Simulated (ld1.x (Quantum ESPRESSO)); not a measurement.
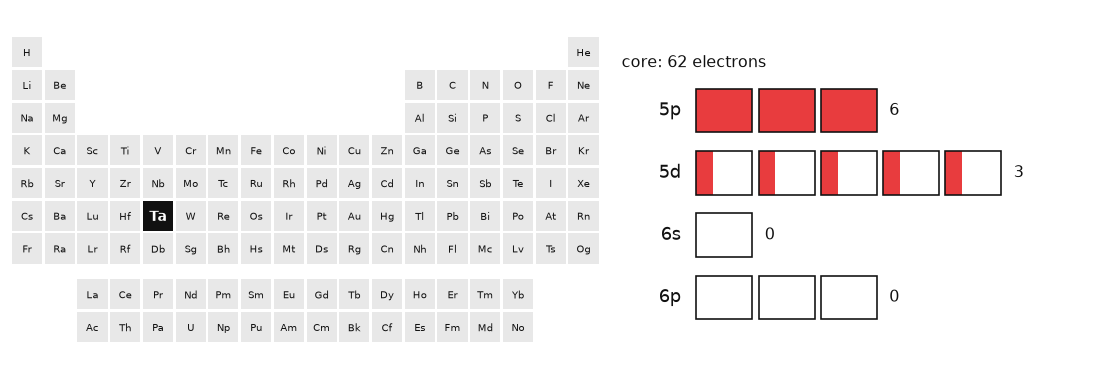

Figure 1. Left, the place of tantalum in the periodic table; right, the valence shells of the reference configuration: a box for each of the 2l + 1 orbitals, shaded by the share of the shell that is filled, with the electron count at the right.

**Pseudopotential generation: Ta (part 1 of 2)**

- system: tantalum (Ta, Z = 73), core [Kr] 4d10 4f14 5s2, reference valence 5p6 5d3 6s0 6p0 (an ion of charge +2), valence charge 11.
- method: RRKJ potential, PBE, scalar-relativistic, made with ld1.x (Quantum ESPRESSO) 7.5

### Input file
```
 &input
   title='Ta', zed=73., rel=1, dft='PBE', iswitch=3,
   config='[Xe] 4f14 5d3 6s0 6p0',
   nld=3, rlderiv=2.80, eminld=-6.0, emaxld=5.0, deld=0.02
 /
 &inputp
   pseudotype=2, tm=.false., rho0=0.001, lloc=0,
   nlcc=.true., new_core_ps=.true., rcore=1.00,
   file_pseudopw='Ta.UPF', file_wfcaegen='ae.wfc', file_wfcncgen='nc.wfc', file_beta='beta', file_chi='chi'
 /
3
5P  2  1   6.00   0.00  2.16  2.16  0.0
5D  3  2   3.00   0.00  2.16  2.16  0.0
6S  1  0   0.00   0.00  2.58  2.58  0.0
 &test
   configts(1)='5p6 5d3 6s0 6p0'
 /
```

### Input of the test run
```
 &input
   title='Ta', zed=73., rel=1, dft='PBE', iswitch=2,
   config='[Xe] 4f14 5d3 6s0 6p0'
 /
 &test
   file_pseudo='Ta.UPF', nconf=8,
   configts(1)='5p6 5d3 6s0 6p0',
   configts(2)='5p6 5d3 6s2 6p0',
   configts(3)='5p6 5d3 6s1 6p0',
   configts(4)='5p6 5d2 6s0 6p0',
   configts(5)='5p6 5d2 6s2 6p0',
   configts(6)='5p6 5d4 6s0 6p0',
   configts(7)='5p6 5d3 6s0 6p2',
   configts(8)='5p5 5d3 6s2 6p0'
 /
```

Run as:
```bash
ld1.x < Ta.in > Ta.out
```

### Output
```
     Program LD1 v.7.5
     --------------------------- All-electron run ----------------------------

     Ta
     scalar relativistic calculation

     atomic number is 73.00
     dft =PBE   lsd =0 sic =0 latt =0  beta=0.20 tr2=1.0E-14
     Exchange-correlation= PBE
                           (   1   4   3   4   0   0   0)
     mesh =1273 r(mesh) = 100.43799 a.u. xmin = -7.00 dx = 0.01250
     1 Ry =  13.60569312 eV, c = 137.03599908

     n l     nl                  e(Ry)          e(Ha)          e(eV)
     1 0     1S 1( 2.00)     -4952.9143     -2476.4571    -67387.8320
     2 0     2S 1( 2.00)      -851.9005      -425.9503    -11590.6970
     2 1     2P 1( 6.00)      -746.6224      -373.3112    -10158.3152
     3 0     3S 1( 2.00)      -196.0390       -98.0195     -2667.2465
     3 1     3P 1( 6.00)      -164.7314       -82.3657     -2241.2851
     4 0     4S 1( 2.00)       -40.8813       -20.4406      -556.2178
     4 1     4P 1( 6.00)       -30.6132       -15.3066      -416.5142
     3 2     3D 1(10.00)      -128.2256       -64.1128     -1744.5977
     5 0     5S 1( 2.00)        -6.5086        -3.2543       -88.5534
     5 1     5P 1( 6.00)        -4.0391        -2.0195       -54.9542
     4 2     4D 1(10.00)       -17.4756        -8.7378      -237.7678
     4 3     4F 1(14.00)        -2.9596        -1.4798       -40.2678
     5 2     5D 1( 3.00)        -1.3459        -0.6729       -18.3118
     6 0     6S 1( 0.00)        -1.3548        -0.6774       -18.4333
     6 1     6P 1( 0.00)        -0.9218        -0.4609       -12.5421

     final scf error:  3.5E-16 reached in  28 iterations

     Etot =  -31207.404856 Ry,  -15603.702428 Ha, -424598.373629 eV

     Ekin =   34294.401988 Ry,   17147.200994 Ha,  466599.109286 eV
     Encl =  -76998.789005 Ry,  -38499.394503 Ha,-1047621.894050 eV
     Eh   =   12126.435097 Ry,    6063.217548 Ha,  164988.554602 eV
     Exc  =    -629.452935 Ry,    -314.726467 Ha,   -8564.143468 eV

     normalization and overlap integrals

     s(1S/1S) =  1.000000  <r> =   0.0187  <r2> =    0.0005  r(max) =   0.0116
     s(2S/2S) =  1.000000  <r> =   0.0789  <r2> =    0.0074  r(max) =   0.0670
     s(2P/2P) =  1.000000  <r> =   0.0706  <r2> =    0.0061  r(max) =   0.0549
     s(3S/3S) =  1.000000  <r> =   0.2048  <r2> =    0.0479  r(max) =   0.1891
     s(3P/3P) =  1.000000  <r> =   0.2049  <r2> =    0.0487  r(max) =   0.1868
     s(4S/4S) =  1.000000  <r> =   0.4587  <r2> =    0.2376  r(max) =   0.4315
     s(4P/4P) =  1.000000  <r> =   0.4877  <r2> =    0.2706  r(max) =   0.4480
     s(3D/3D) =  1.000000  <r> =   0.1856  <r2> =    0.0404  r(max) =   0.1529
     s(5S/5S) =  1.000000  <r> =   1.1003  <r2> =    1.3611  r(max) =   0.9847
     s(5P/5P) =  1.000000  <r> =   1.2911  <r2> =    1.8910  r(max) =   1.1298
     s(4D/4D) =  1.000000  <r> =   0.5230  <r2> =    0.3172  r(max) =   0.4593
     s(4F/4F) =  1.000000  <r> =   0.6391  <r2> =    0.5200  r(max) =   0.4424
     s(5D/5D) =  1.000000  <r> =   1.9872  <r2> =    4.6506  r(max) =   1.5443
     s(6S/6S) =  1.000000  <r> =   2.8941  <r2> =    9.3827  r(max) =   2.5781
     s(6P/6P) =  1.000000  <r> =   3.6270  <r2> =   14.7365  r(max) =   3.2286

     ------------------------ End of All-electron run ------------------------

     --------------------- Generating NC pseudopotential ---------------------

      Generating local pot.: lloc=0, matching radius rcloc =   2.5800

      Computing core charge for nlcc:

       r > 1.01 : true rho core
      Core charge pseudized with two Bessel functions
      Integrated core pseudo-charge :  20.49

      Wfc   5P  rcut= 2.137  Estimated cut-off energy=       40.58 Ry
      This function has    0 nodes for 0 < r <    2.137

      Wfc   5D  rcut= 2.137  Estimated cut-off energy=       51.09 Ry
      This function has    0 nodes for 0 < r <    2.137

     ------------------- End of pseudopotential generation -------------------

     --------------------------- All-electron run ----------------------------

     Ta
     scalar relativistic calculation

     atomic number is 73.00
     dft =PBE   lsd =0 sic =0 latt =0  beta=0.20 tr2=1.0E-14
     Exchange-correlation= PBE
                           (   1   4   3   4   0   0   0)
     mesh =1273 r(mesh) = 100.43799 a.u. xmin = -7.00 dx = 0.01250
     1 Ry =  13.60569312 eV, c = 137.03599908

     n l     nl                  e(Ry)          e(Ha)          e(eV)
     1 0     1S 1( 2.00)     -4952.9143     -2476.4571    -67387.8320
     2 0     2S 1( 2.00)      -851.9005      -425.9503    -11590.6970
     2 1     2P 1( 6.00)      -746.6224      -373.3112    -10158.3152
     3 0     3S 1( 2.00)      -196.0390       -98.0195     -2667.2465
     3 1     3P 1( 6.00)      -164.7314       -82.3657     -2241.2851
     4 0     4S 1( 2.00)       -40.8813       -20.4406      -556.2178
     4 1     4P 1( 6.00)       -30.6132       -15.3066      -416.5142
     3 2     3D 1(10.00)      -128.2256       -64.1128     -1744.5977
     5 0     5S 1( 2.00)        -6.5086        -3.2543       -88.5534
     5 1     5P 1( 6.00)        -4.0391        -2.0195       -54.9542
     4 2     4D 1(10.00)       -17.4756        -8.7378      -237.7678
     4 3     4F 1(14.00)        -2.9596        -1.4798       -40.2678
     5 2     5D 1( 3.00)        -1.3459        -0.6729       -18.3118
     6 0     6S 1( 0.00)        -1.3548        -0.6774       -18.4333
     6 1     6P 1( 0.00)        -0.9218        -0.4609       -12.5421

     final scf error:  3.5E-16 reached in  28 iterations

     Etot =  -31207.404856 Ry,  -15603.702428 Ha, -424598.373629 eV

     Ekin =   34294.401988 Ry,   17147.200994 Ha,  466599.109286 eV
     Encl =  -76998.789005 Ry,  -38499.394503 Ha,-1047621.894050 eV
     Eh   =   12126.435097 Ry,    6063.217548 Ha,  164988.554602 eV
     Exc  =    -629.452935 Ry,    -314.726467 Ha,   -8564.143468 eV

     normalization and overlap integrals

     s(1S/1S) =  1.000000  <r> =   0.0187  <r2> =    0.0005  r(max) =   0.0116
     s(2S/2S) =  1.000000  <r> =   0.0789  <r2> =    0.0074  r(max) =   0.0670
     s(2P/2P) =  1.000000  <r> =   0.0706  <r2> =    0.0061  r(max) =   0.0549
     s(3S/3S) =  1.000000  <r> =   0.2048  <r2> =    0.0479  r(max) =   0.1891
     s(3P/3P) =  1.000000  <r> =   0.2049  <r2> =    0.0487  r(max) =   0.1868
     s(4S/4S) =  1.000000  <r> =   0.4587  <r2> =    0.2376  r(max) =   0.4315
     s(4P/4P) =  1.000000  <r> =   0.4877  <r2> =    0.2706  r(max) =   0.4480
     s(3D/3D) =  1.000000  <r> =   0.1856  <r2> =    0.0404  r(max) =   0.1529
     s(5S/5S) =  1.000000  <r> =   1.1003  <r2> =    1.3611  r(max) =   0.9847
     s(5P/5P) =  1.000000  <r> =   1.2911  <r2> =    1.8910  r(max) =   1.1298
     s(4D/4D) =  1.000000  <r> =   0.5230  <r2> =    0.3172  r(max) =   0.4593
     s(4F/4F) =  1.000000  <r> =   0.6391  <r2> =    0.5200  r(max) =   0.4424
     s(5D/5D) =  1.000000  <r> =   1.9872  <r2> =    4.6506  r(max) =   1.5443
     s(6S/6S) =  1.000000  <r> =   2.8941  <r2> =    9.3827  r(max) =   2.5781
     s(6P/6P) =  1.000000  <r> =   3.6270  <r2> =   14.7365  r(max) =   3.2286

     ------------------------ End of All-electron run ------------------------

     Computing logarithmic derivative in   2.79634
     Computing logarithmic derivative in   2.79634
     Computing the partial wave expansion
       no projector for channel:   0
     R is outside the sphere for l=    1 j= 0.00
     R is outside the sphere for l=    2 j= 0.00

     ---------------------- Testing the pseudopotential ----------------------

     Ta
     scalar relativistic calculation

     atomic number is 73.00   valence charge is 11.00
     dft =PBE   lsd =0 sic =0 latt =0  beta=0.20 tr2=1.0E-14
     mesh =1273 r(mesh) = 100.43799 xmin = -7.00 dx = 0.01250

     n l     nl             e AE (Ry)        e PS (Ry)    De AE-PS (Ry)
     2 1     5P   1( 6.00)       -4.03906       -4.03906       -0.00000
     3 2     5D   1( 3.00)       -1.34589       -1.34589        0.00000
     1 0     6S   1( 0.00)       -1.35483       -1.35483        0.00000
     3 1     6P   1( 0.00)       -0.92183       -0.84578       -0.07606  !

     eps = 1.9E-15  iter =  3

     Etot =  -31207.404856 Ry,  -15603.702428 Ha, -424598.373629 eV
     Etotps =  -130.333251 Ry,     -65.166625 Ha,   -1773.274211 eV

     Ekin =      30.007381 Ry,      15.003690 Ha,     408.271211 eV
     Encl =     -84.331501 Ry,     -42.165751 Ha,   -1147.388529 eV
     Ehrt =      48.756831 Ry,      24.378416 Ha,     663.370483 eV
     Ecxc =     -68.626151 Ry,     -34.313076 Ha,    -933.706356 eV
     (Ecc =     -54.780778 Ry,     -27.390389 Ha,    -745.330451 eV)
     Epseu=     -56.139809 Ry,     -28.069905 Ha,    -763.821020 eV

     ---------------------- End of pseudopotential test ----------------------
```

### Output of the test run (extracts)
```
     ---------------------- Testing the pseudopotential ----------------------

     Ta
     scalar relativistic calculation

     atomic number is 73.00   valence charge is 11.00
     dft =PBE   lsd =0 sic =0 latt =0  beta=0.20 tr2=1.0E-14
     mesh =1273 r(mesh) = 100.43799 xmin = -7.00 dx = 0.01250

     n l     nl             e AE (Ry)        e PS (Ry)    De AE-PS (Ry)
     2 1     5P   1( 6.00)       -4.03906       -4.03906       -0.00000
     3 2     5D   1( 3.00)       -1.34589       -1.34589        0.00000
     1 0     6S   1( 0.00)       -1.35483       -1.35483        0.00000
     3 1     6P   1( 0.00)       -0.92183       -0.84578       -0.07606  !

     eps = 3.1E-15  iter = 12

     Etot =  -31207.404855 Ry,  -15603.702428 Ha, -424598.373628 eV
     Etotps =  -130.333251 Ry,     -65.166626 Ha,   -1773.274219 eV

     Ekin =      30.007380 Ry,      15.003690 Ha,     408.271199 eV
     Encl =     -84.331502 Ry,     -42.165751 Ha,   -1147.388531 eV
     Ehrt =      48.756831 Ry,      24.378416 Ha,     663.370481 eV
     Ecxc =     -68.626151 Ry,     -34.313076 Ha,    -933.706355 eV
     (Ecc =     -54.780778 Ry,     -27.390389 Ha,    -745.330451 eV)
     Epseu=     -56.139809 Ry,     -28.069905 Ha,    -763.821014 eV

     ---------------------- End of pseudopotential test ----------------------

     ---------------------- Testing the pseudopotential ----------------------

     Ta
     scalar relativistic calculation

     atomic number is 73.00   valence charge is 11.00
     dft =PBE   lsd =0 sic =0 latt =0  beta=0.20 tr2=1.0E-14
     mesh =1273 r(mesh) = 100.43799 xmin = -7.00 dx = 0.01250

     n l     nl             e AE (Ry)        e PS (Ry)    De AE-PS (Ry)
     2 1     5P   1( 6.00)       -2.89574       -2.90780        0.01205  !
     3 2     5D   1( 3.00)       -0.26390       -0.26556        0.00166
     1 0     6S   1( 2.00)       -0.40000       -0.39855       -0.00144
     3 1     6P   1( 0.00)       -0.10225       -0.07548       -0.02677  !

     eps = 9.5E-15  iter = 19

     Etot =  -31209.127623 Ry,  -15604.563811 Ha, -424621.813070 eV
     Etotps =  -132.054594 Ry,     -66.027297 Ha,   -1796.694278 eV
     dEtot_ae =      -1.722767 Ry
     dEtot_ps =      -1.721343 Ry,   Delta E=      -0.001425 Ry

     Ekin =      29.288467 Ry,      14.644234 Ha,     398.489900 eV
     Encl =     -97.313659 Ry,     -48.656829 Ha,   -1324.019778 eV
     Ehrt =      59.942079 Ry,      29.971039 Ha,     815.553530 eV
     Ecxc =     -69.299444 Ry,     -34.649722 Ha,    -942.866966 eV
     (Ecc =     -54.780778 Ry,     -27.390389 Ha,    -745.330451 eV)
     Epseu=     -54.672037 Ry,     -27.336019 Ha,    -743.850964 eV

     ---------------------- End of pseudopotential test ----------------------

     ---------------------- Testing the pseudopotential ----------------------

     Ta
     scalar relativistic calculation

     atomic number is 73.00   valence charge is 11.00
     dft =PBE   lsd =0 sic =0 latt =0  beta=0.20 tr2=1.0E-14
     mesh =1273 r(mesh) = 100.43799 xmin = -7.00 dx = 0.01250

     n l     nl             e AE (Ry)        e PS (Ry)    De AE-PS (Ry)
     2 1     5P   1( 6.00)       -3.42663       -3.43244        0.00581  !
     3 2     5D   1( 3.00)       -0.77071       -0.77124        0.00054
     1 0     6S   1( 1.00)       -0.85403       -0.85289       -0.00114
     3 1     6P   1( 0.00)       -0.48603       -0.43576       -0.05027  !

     eps = 6.4E-15  iter = 23

     Etot =  -31208.505287 Ry,  -15604.252643 Ha, -424613.345757 eV
     Etotps =  -131.433348 Ry,     -65.716674 Ha,   -1788.241803 eV
     dEtot_ae =      -1.100431 Ry
     dEtot_ps =      -1.100097 Ry,   Delta E=      -0.000334 Ry

     Ekin =      29.670739 Ry,      14.835369 Ha,     403.690969 eV
     Encl =     -91.256156 Ry,     -45.628078 Ha,   -1241.603252 eV
     Ehrt =      54.485957 Ry,      27.242978 Ha,     741.319205 eV
     Ecxc =     -68.977562 Ry,     -34.488781 Ha,    -938.487542 eV
     (Ecc =     -54.780778 Ry,     -27.390389 Ha,    -745.330451 eV)
     Epseu=     -55.356326 Ry,     -27.678163 Ha,    -753.161183 eV

     ---------------------- End of pseudopotential test ----------------------

     ---------------------- Testing the pseudopotential ----------------------

     Ta
     scalar relativistic calculation

     atomic number is 73.00   valence charge is 11.00
     dft =PBE   lsd =0 sic =0 latt =0  beta=0.20 tr2=1.0E-14
     mesh =1273 r(mesh) = 100.43799 xmin = -7.00 dx = 0.01250

     n l     nl             e AE (Ry)        e PS (Ry)    De AE-PS (Ry)
     2 1     5P   1( 6.00)       -4.93499       -4.95604        0.02105  !
     3 2     5D   1( 2.00)       -2.14090       -2.15077        0.00987  !
     1 0     6S   1( 0.00)       -1.99759       -1.99909        0.00150
     3 1     6P   1( 0.00)       -1.47763       -1.35708       -0.12055  !

     eps = 1.6E-15  iter =  9

     Etot =  -31205.670024 Ry,  -15602.835012 Ha, -424574.770038 eV
     Etotps =  -128.593528 Ry,     -64.296764 Ha,   -1749.604086 eV
     dEtot_ae =       1.734832 Ry
     dEtot_ps =       1.739723 Ry,   Delta E=      -0.004891 Ry

     Ekin =      27.963339 Ry,      13.981670 Ha,     380.460615 eV
     Encl =     -75.548027 Ry,     -37.774013 Ha,   -1027.883268 eV
     Ehrt =      41.046404 Ry,      20.523202 Ha,     558.464777 eV
     Ecxc =     -67.807628 Ry,     -33.903814 Ha,    -922.569774 eV
     (Ecc =     -54.780778 Ry,     -27.390389 Ha,    -745.330451 eV)
     Epseu=     -54.247617 Ry,     -27.123809 Ha,    -738.076436 eV

     ---------------------- End of pseudopotential test ----------------------

     ---------------------- Testing the pseudopotential ----------------------

     Ta
     scalar relativistic calculation

     atomic number is 73.00   valence charge is 11.00
     dft =PBE   lsd =0 sic =0 latt =0  beta=0.20 tr2=1.0E-14
     mesh =1273 r(mesh) = 100.43799 xmin = -7.00 dx = 0.01250

     n l     nl             e AE (Ry)        e PS (Ry)    De AE-PS (Ry)
     2 1     5P   1( 6.00)       -3.59980       -3.62836        0.02856  !
     3 2     5D   1( 2.00)       -0.88971       -0.89871        0.00900  !
     1 0     6S   1( 2.00)       -0.92122       -0.91890       -0.00232
     3 1     6P   1( 0.00)       -0.52768       -0.46764       -0.06003  !

     eps = 5.0E-15  iter = 20

     Etot =  -31208.563101 Ry,  -15604.281551 Ha, -424614.132363 eV
     Etotps =  -131.485149 Ry,     -65.742575 Ha,   -1788.946588 eV
     dEtot_ae =      -1.158246 Ry
     dEtot_ps =      -1.151898 Ry,   Delta E=      -0.006348 Ry

     Ekin =      27.727332 Ry,      13.863666 Ha,     377.249577 eV
     Encl =     -90.259882 Ry,     -45.129941 Ha,   -1228.048251 eV
     Ehrt =      52.836357 Ry,      26.418178 Ha,     718.875254 eV
     Ecxc =     -68.656270 Ry,     -34.328135 Ha,    -934.116139 eV
     (Ecc =     -54.780778 Ry,     -27.390389 Ha,    -745.330451 eV)
     Epseu=     -53.132687 Ry,     -26.566343 Ha,    -722.907028 eV

     ---------------------- End of pseudopotential test ----------------------

     ---------------------- Testing the pseudopotential ----------------------

     Ta
     scalar relativistic calculation

     atomic number is 73.00   valence charge is 11.00
     dft =PBE   lsd =0 sic =0 latt =0  beta=0.20 tr2=1.0E-14
     mesh =1273 r(mesh) = 100.43799 xmin = -7.00 dx = 0.01250

     n l     nl             e AE (Ry)        e PS (Ry)    De AE-PS (Ry)
     2 1     5P   1( 6.00)       -3.27310       -3.26149       -0.01160  !
     3 2     5D   1( 4.00)       -0.66651       -0.66207       -0.00444
     1 0     6S   1( 0.00)       -0.79322       -0.79427        0.00104
     3 1     6P   1( 0.00)       -0.44841       -0.40684       -0.04157  !

     eps = 1.0E-14  iter = 26

     Etot =  -31208.399888 Ry,  -15604.199944 Ha, -424611.911735 eV
     Etotps =  -131.325514 Ry,     -65.662757 Ha,   -1786.774645 eV
     dEtot_ae =      -0.995032 Ry
     dEtot_ps =      -0.992263 Ry,   Delta E=      -0.002770 Ry

     Ekin =      31.316672 Ry,      15.658336 Ha,     426.085035 eV
     Encl =     -92.188284 Ry,     -46.094142 Ha,   -1254.285504 eV
     Ehrt =      55.978486 Ry,      27.989243 Ha,     761.626097 eV
     Ecxc =     -69.263755 Ry,     -34.631877 Ha,    -942.381395 eV
     (Ecc =     -54.780778 Ry,     -27.390389 Ha,    -745.330451 eV)
     Epseu=     -57.168633 Ry,     -28.584317 Ha,    -777.818878 eV

     ---------------------- End of pseudopotential test ----------------------

     ---------------------- Testing the pseudopotential ----------------------

     Ta
     scalar relativistic calculation

     atomic number is 73.00   valence charge is 11.00
     dft =PBE   lsd =0 sic =0 latt =0  beta=0.20 tr2=1.0E-14
     mesh =1273 r(mesh) = 100.43799 xmin = -7.00 dx = 0.01250

     n l     nl             e AE (Ry)        e PS (Ry)    De AE-PS (Ry)
     2 1     5P   1( 6.00)       -3.11085       -3.17839        0.06753  !
     3 2     5D   1( 3.00)       -0.44460       -0.50096        0.05636  !
     1 0     6S   1( 0.00)       -0.53050       -0.56962        0.03912  !
     3 1     6P   1( 2.00)       -0.19814       -0.18771       -0.01044  !

     eps = 3.7E-15  iter = 14

     Etot =  -31208.495905 Ry,  -15604.247952 Ha, -424613.218109 eV
     Etotps =  -131.347468 Ry,     -65.673734 Ha,   -1787.073345 eV
     dEtot_ae =      -1.091049 Ry
     dEtot_ps =      -1.014217 Ry,   Delta E=      -0.076832 Ry

     Ekin =      30.334556 Ry,      15.167278 Ha,     412.722663 eV
     Encl =     -93.972256 Ry,     -46.986128 Ha,   -1278.557675 eV
     Ehrt =      57.236311 Ry,      28.618156 Ha,     778.739687 eV
     Ecxc =     -69.097190 Ry,     -34.548595 Ha,    -940.115158 eV
     (Ecc =     -54.780778 Ry,     -27.390389 Ha,    -745.330451 eV)
     Epseu=     -55.848890 Ry,     -27.924445 Ha,    -759.862862 eV
```

(Continued in part 2.) Outcome of the run: generated.

Timing: the run behind this took 1.5 s of wall time on one thread (processor not recorded).
